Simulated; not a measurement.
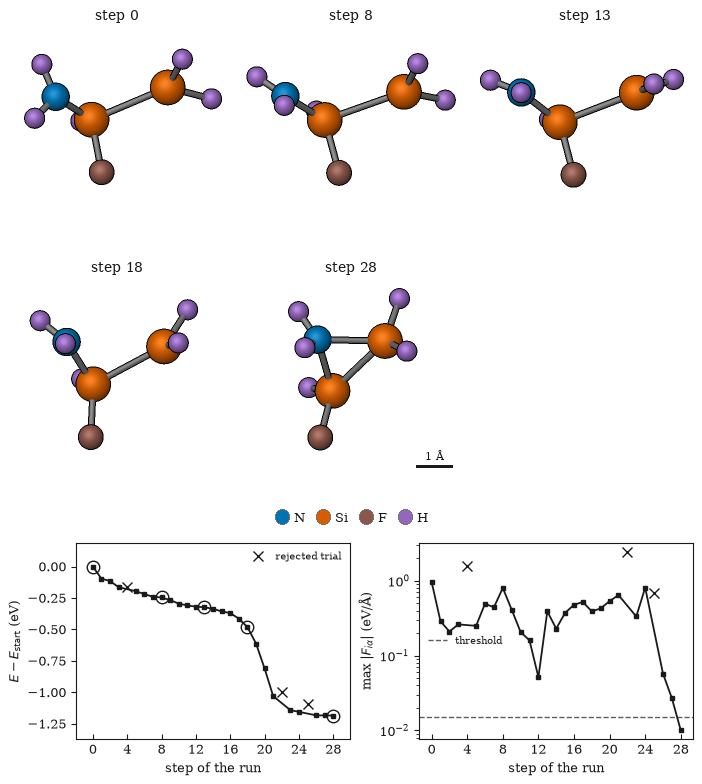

Frames of a relaxation of Si₂NH₅F (charge +1), marked on the history of the run. A ball-and-stick model, seen from a free direction.

The run was meant to prepare an end point of a later path (torsion) calculation, from a guessed geometry; whether the relaxed structure still is that end point isn't judged here.

Computed with RKS B3LYP-D4/def2-SVP. Settings: no spin polarisation; force threshold 0.015 eV/Å; at most 40 steps.

What happens along the run?

Answer. An H atom moves most after the best rigid fit: 2.00 Å. By element the largest moves are H 2.00 Å, N 0.88 Å, Si 0.62 Å, F 0.60 Å. Among the contacts that change: N–Si 3.291 → 1.939 Å, N–Si 1.698 → 1.899 Å, Si–Si 2.401 → 2.258 Å, H–Si 1.454 → 1.473 Å. Among the angles between lasting bonds that change: N–Si–Si 105.5° → 54.8°, F–Si–Si 98.1° → 117.6°, Si–Si–H 112.6° → 128.3°. Among other motions, torsion angles change about N–Si by about 35°. After 25 accepted moves (28 points after the start) the energy has fallen by 1.184 eV. The largest force component goes from 0.97 to 0.01 eV/Å. The line search rejected the trial steps at points 4, 22, 25 of the run, counted from 0. From step 0 to 8: an H atom moves most (0.75 Å), energy −0.246 eV. From step 8 to 13: H atoms move most (0.62 Å), energy −0.078 eV. From step 13 to 18: an H atom moves most (0.83 Å), energy −0.158 eV. From step 18 to 28: an H atom moves most (0.75 Å), energy −0.703 eV.

```csv
step,"E − E(0), eV","largest force component, eV/Å",note
0,0.0000,0.9672,
1,-0.0966,0.2871,
2,-0.1150,0.2099,
3,-0.1641,0.2612,
4,-0.1625,1.5851,rejected
5,-0.1956,0.2498,
6,-0.2190,0.4937,
7,-0.2402,0.4420,
8,-0.2458,0.8025,
9,-0.2666,0.4105,
10,-0.2947,0.2063,
11,-0.3090,0.1598,
12,-0.3190,0.0515,
13,-0.3235,0.3898,
14,-0.3357,0.2291,
15,-0.3568,0.3721,
16,-0.3696,0.4786,
17,-0.4143,0.5205,
18,-0.4814,0.3897,
19,-0.6121,0.4273,
20,-0.8104,0.5347,
21,-1.0304,0.6434,
22,-0.9986,2.4507,rejected
23,-1.1418,0.3332,
24,-1.1554,0.8087,
25,-1.0968,0.6866,rejected
26,-1.1831,0.0574,
27,-1.1842,0.0269,
28,-1.1844,0.0100,
```

Run time: the B3LYP-D4/def2-SVP relaxation behind this (9 atoms in its input) took 1.7 min of wall time on one thread (processor not recorded). Launch command: `dft run input.yaml --threads 1 --pin off --max-ram 2048MiB --backend cpu --events-out ev --progress --plain --runs-dir out`. The program was a development build.
